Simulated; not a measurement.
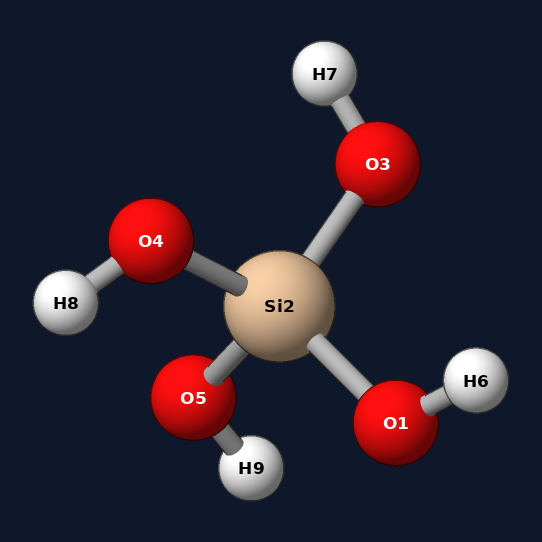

The questions are on Mulliken charges. The geometry was computed by an optimisation with PBE0-D4/def2-TZVP. No frequency run is at hand to confirm it as a minimum. Properties computed with RKS PBE0-D4/def2-TZVP.

List the Mulliken charges.

```csv
atom,value (e)
O1,−0.52
Si2,0.75
O3,−0.52
O4,−0.52
O5,−0.52
H6,0.33
H7,0.33
H8,0.33
H9,0.33
```

Mulliken values depend strongly on the basis set and can even reverse the polarity of a bond.

The PBE0-D4/def2-TZVP relaxation behind this (9 atoms in its input) needed 27 s (wall time) on one NVIDIA H100 GPU, with 2 threads (processor not recorded). The GPU was shared, so the time is rough. The program was a development build.
